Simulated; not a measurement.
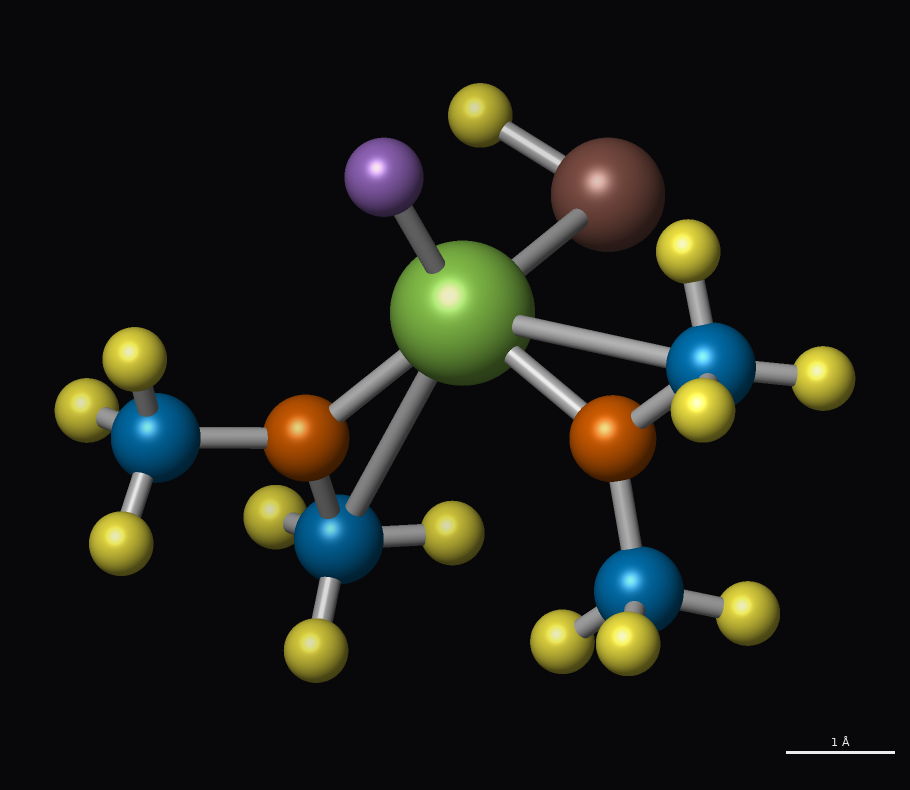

Every bond is drawn as one stick, whatever its order. Colours: carbon blue, nitrogen orange, hafnium green, fluorine purple, selenium brown, hydrogen yellow.

The species is neutral and a spin singlet. The computed structure is the end point of a PBE0-D4/def2-TZVP optimisation. No frequency run is at hand to confirm it as a minimum.

> What is the molecular formula?

C₄H₁₃FHfN₂Se, 22 atoms: 4 carbon, 13 hydrogen, 1 fluorine, 1 hafnium, 2 nitrogen and 1 selenium.

> Give the symmetry (Schoenflies symbol).

C1.

> How many bonds of each kind are drawn?

12 C–H, 4 C–N, 2 C–Hf, 2 Hf–N, 1 F–Hf, 1 Se–H, 1 Hf–Se. Sticks follow a distance rule.

The parts below concern this one geometry. Atoms keep their numbers from picture to picture.

### Dipole moment

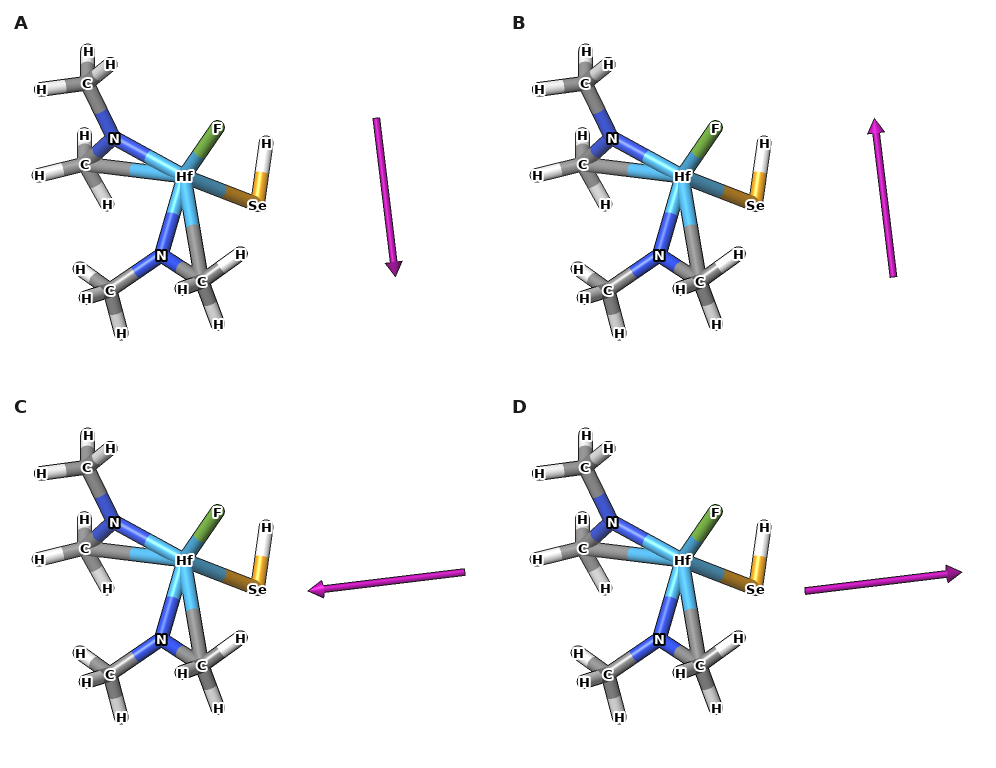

The same molecule four times, each with an arrow. No frequency run is at hand to confirm it as a minimum. Properties computed with RKS PBE0-D4/def2-TZVP, core potentials on Hf.

> Which arrow points along the dipole moment, from the negative to the positive end?

C. The dipole moment is 3.23 D.

### Charges

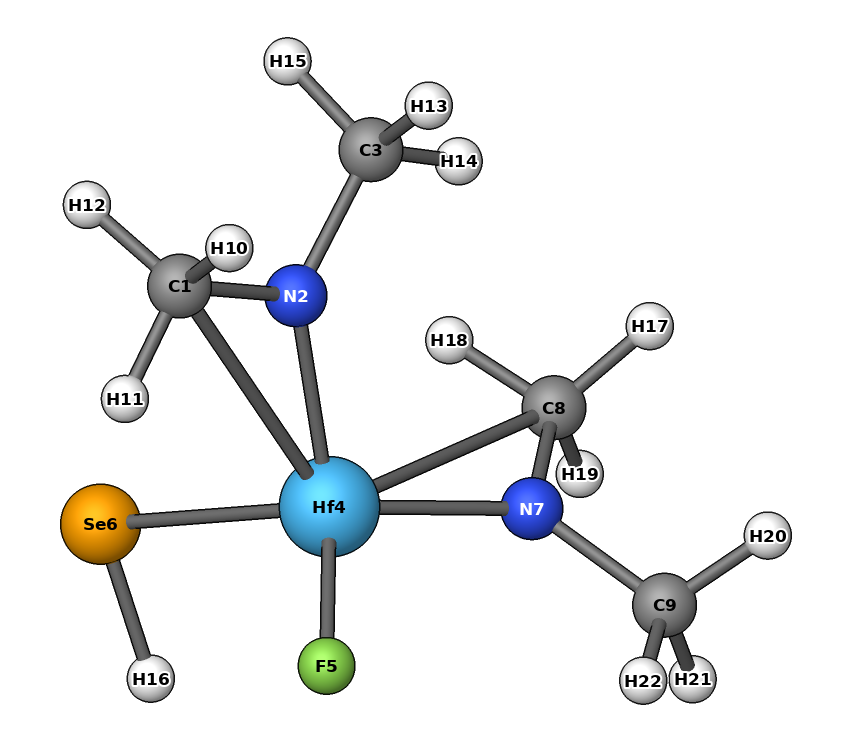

The questions are on Mulliken charges. No frequency run is at hand to confirm it as a minimum. Method: RKS B3LYP-D4/def2-TZVPP, core potentials on Hf.

Give the Mulliken charges atom by atom.

```json
{"atom": "C1", "value (e)": "−0.16"}
{"atom": "N2", "value (e)": "−0.28"}
{"atom": "C3", "value (e)": "−0.15"}
{"atom": "Hf4", "value (e)": "0.77"}
{"atom": "F5", "value (e)": "−0.35"}
{"atom": "Se6", "value (e)": "−0.33"}
{"atom": "N7", "value (e)": "−0.28"}
{"atom": "C8", "value (e)": "−0.17"}
{"atom": "C9", "value (e)": "−0.16"}
{"atom": "H10", "value (e)": "0.09"}
{"atom": "H11", "value (e)": "0.09"}
{"atom": "H12", "value (e)": "0.10"}
{"atom": "H13", "value (e)": "0.09"}
{"atom": "H14", "value (e)": "0.09"}
{"atom": "H15", "value (e)": "0.09"}
{"atom": "H16", "value (e)": "0.04"}
{"atom": "H17", "value (e)": "0.09"}
{"atom": "H18", "value (e)": "0.09"}
{"atom": "H19", "value (e)": "0.09"}
{"atom": "H20", "value (e)": "0.09"}
{"atom": "H21", "value (e)": "0.09"}
{"atom": "H22", "value (e)": "0.09"}
```

### Levels of theory compared

No frequency run is at hand to confirm it as a minimum. Program: an electronic-structure code.

Compare HOMO energy (eV), HOMO–LUMO gap (eV) at these levels: B3LYP-D4/def2-TZVPP; B97M-V/def2-TZVPP; BHLYP-D4/def2-TZVPP; BLYP-D4/def2-TZVPP; CAM-B3LYP-D4/def2-TZVPP; PBE0-D4/def2-TZVPP; r2SCANh-D4/def2-TZVPP; ωB97M-V/def2-QZVPP.

| level | HOMO energy (eV) | HOMO–LUMO gap (eV) |
| --- | --- | --- |
| B3LYP-D4/def2-TZVPP | −6.26 | 5.68 |
| B97M-V/def2-TZVPP | −5.66 | 4.61 |
| BHLYP-D4/def2-TZVPP | −7.53 | 8.03 |
| BLYP-D4/def2-TZVPP | −5.16 | 4.06 |
| CAM-B3LYP-D4/def2-TZVPP | −7.76 | 8.41 |
| PBE0-D4/def2-TZVPP | −6.49 | 6.12 |
| r2SCANh-D4/def2-TZVPP | −6.00 | 5.30 |
| ωB97M-V/def2-QZVPP | −8.68 | 9.40 |

Mulliken values depend strongly on the basis set and can even reverse the polarity of a bond.

Timing: 9 timed runs behind this (inputs of 22 atoms) needed 7.5 s to 2.2 min of wall time each (median 11 s), on one NVIDIA H100 GPU, with 4 threads (processor not recorded). For example: PBE0-D4/def2-TZVPP single point, 7.5 s; r2SCANh-D4/def2-TZVPP single point, 9 s; CAM-B3LYP-D4/def2-TZVPP single point, 9.5 s; B97M-V/def2-TZVPP single point, 12 s; wB97M-V/def2-QZVPP single point, 14 s; PBE0-D4/def2-TZVP relaxation, 2.2 min. Launch command: `dft run in.yaml --threads 4 --pin off --events-out ev --progress --plain --max-ram 66560MiB --backend cuda --devices 0, --max-vram 37GiB`. Each time covers all that its run computed. Some GPUs were shared, so the times are rough. The program was a development build.
